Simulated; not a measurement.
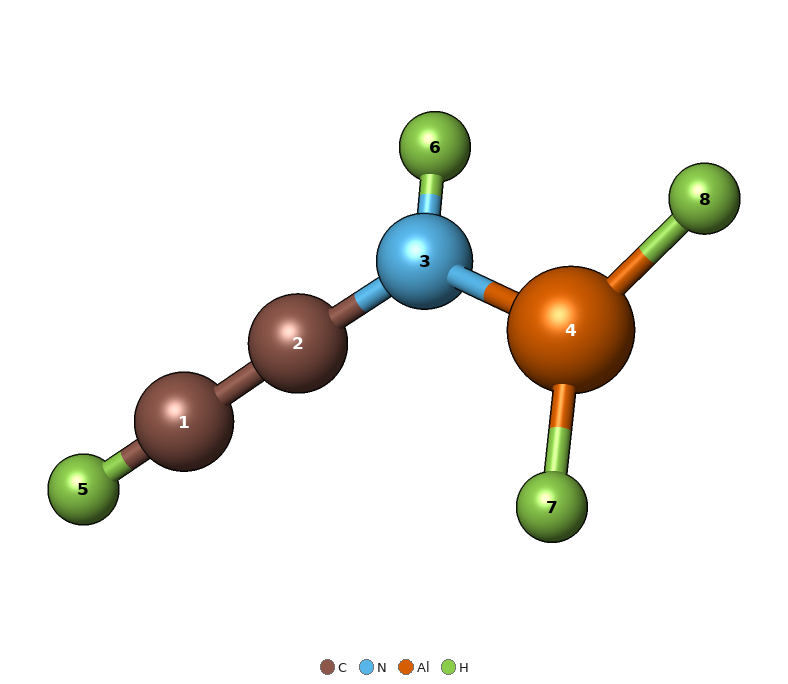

Atoms carry their numbers in the input. Computed geometry: PBE-D4/def2-SVP optimisation. No frequency run is at hand to confirm it as a minimum.

> How are the neighbours of atom 1 arranged?

C1 has 2 neighbours (C2 at 1.23, H5 at 1.08 Å); the arrangement is linear.

> Describe the coordination of atom 4.

Al4 has 3 neighbours (N3 at 1.82, H7 at 1.59, H8 at 1.60 Å); the arrangement is trigonal planar.

> Describe the coordination of atom 3.

N3 has 3 neighbours (C2 at 1.35, Al4 at 1.82, H6 at 1.03 Å); the arrangement is trigonal planar.

> What is the geometry at C2?

C2 has 2 neighbours (C1 at 1.23, N3 at 1.35 Å); the arrangement is linear.

The calculation behind this (8 atoms in its input) took 9 s of wall time on 2 threads of Arm Neoverse V2. The host was shared, so the time is rough. The program was a development build.
